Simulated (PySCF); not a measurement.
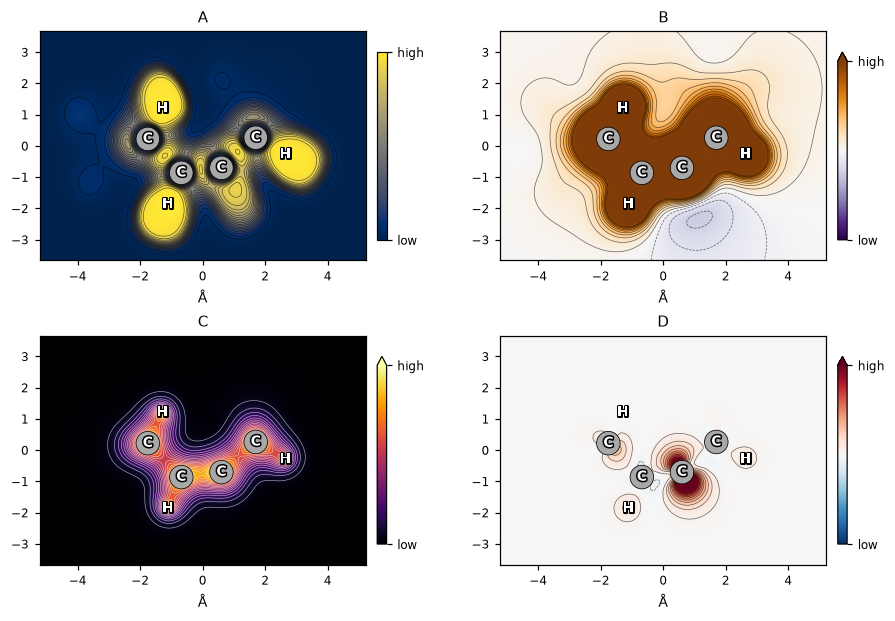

C7H13 (doublet): 4 fields on the plane of atoms C3, C2 and H12, with unlabelled colour scales. Grey discs cover the atomic cores.

Geometry: GFN2-xTB.

All numbers below come from UKS B3LYP, pcH-1 on C H, non-relativistic, mean-field spin-orbit, GIAO in PySCF.

Input

```
{"job": {"kind": "epr", "basis": "pcH-1"}, "charge": 0, "multiplicity": 2}
C      2.656978    -0.751330    -0.671359
C      1.532437     0.263028    -0.840198
C      1.113258     0.837157     0.508513
C     -0.064049     0.818256     1.043488
C     -1.455257     0.396161     0.887148
C     -2.065954     0.935053    -0.415915
C     -1.563619    -1.132938     0.957738
H      2.329958    -1.577562    -0.043580
H      3.524922    -0.289514    -0.205452
H      2.956583    -1.149951    -1.639132
H      1.870769     1.089265    -1.471830
H      0.677764    -0.209489    -1.324037
H      1.942466     1.298104     1.037967
H     -2.041423     0.812147     1.720875
H     -3.123688     0.682846    -0.462574
H     -1.960939     2.016080    -0.466913
H     -1.566133     0.500731    -1.278051
H     -1.155074    -1.499178     1.896430
H     -1.008976    -1.588471     0.140990
H     -2.605171    -1.439717     0.887105
```

Run with:

```sh
OMP_NUM_THREADS=1 python probes_run.py task.json out
```

**Which field does each panel show? The fields are: electron density, electron localisation function, electrostatic potential and spin density.**

Panel A: electron localisation function. Panel B: electrostatic potential (strongly positive close to the atoms, with negative regions outside electron-rich atoms). Panel C: electron density. Panel D: spin density (confined to the atoms that carry the unpaired spin). From the grid: C–C (1.29 Å): ρ is about 2.4 e/Å³ halfway; the ELF peaks at about 0.90 between the atoms (a multiple bond). C–H (1.09 Å): ρ at the midpoint is about 2 e/Å³; the ELF climbs to about 1 towards the hydrogen, as it does in any bond to H (a covalent bond by its length).

Cost: the PySCF run behind this (20 atoms in its input) took 83 s of wall time on one thread of Arm Neoverse V1, with a peak memory of 0.97 GiB. The host was shared with other jobs, which can slow a run.
